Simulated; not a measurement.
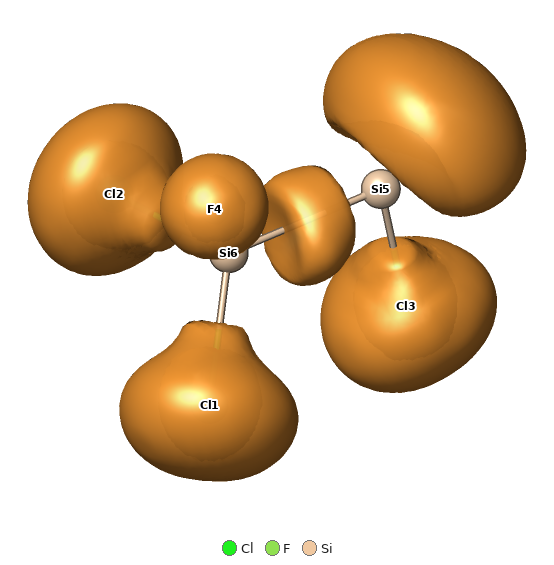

Cl3FSi2. Isosurface of the electron localisation function at 0.8 (orange), seen at an oblique angle. Core shells and regions of very low density are left out.

Geometry: B3LYP/6-31G*.

Level of theory: isolated molecule in a Gaussian basis; Kohn-Sham density functional theory, functional PBE0.

Input

```
crystal:
  periodic: [false, false, false]
  atoms:
    - {symbol: Cl, position_ang: [-0.441064, -0.950940, -1.442096]}
    - {symbol: Cl, position_ang: [2.022603, 1.081165, -0.345117]}
    - {symbol: Cl, position_ang: [0.078343, -1.838656, 2.280959]}
    - {symbol: F, position_ang: [-0.832286, 1.866522, -0.615988]}
    - {symbol: Si, position_ang: [-0.311624, 0.225605, 2.260410]}
    - {symbol: Si, position_ang: [0.013667, 0.581175, -0.129589]}
basis:
  gaussian:
    orbitals: def2-SVPD
hamiltonian:
  xc: pbe0
output: {forces: true, orbitals: {seedname: orbitals}}
```

Command:

```sh
dft run input.yaml --threads 2 --pin off --max-ram 4350MiB --events-out events.jsonl --progress --plain --runs-dir runs
```

Identify the bonds, lone pairs and shells in this picture.

Answer. The ELF exceeds this value in one region between bonded Si–Si atoms (shared pairs), three regions on Cl in which the atom's valence shell and bonds are merged, one lobe on Si, pointing away from the bonds (lone pairs) and one region wrapped around F (its lone pairs, merged into a ring or cap).

Values along some short contacts:
Si–F (1.61 Å): the ELF peaks at about 0.85 in the valence shell of F, 0.6 Å from its nucleus, and is about 0.45 at the midpoint. Si–Cl (2.07 Å): the ELF peaks at about 0.90 between the atoms (a shared but strongly polarised pair).

The run behind this (6 atoms in its input) took 8.7 s on 2 threads of AMD EPYC 7R43 (Zen 3). The host was shared, and the program was a development build.
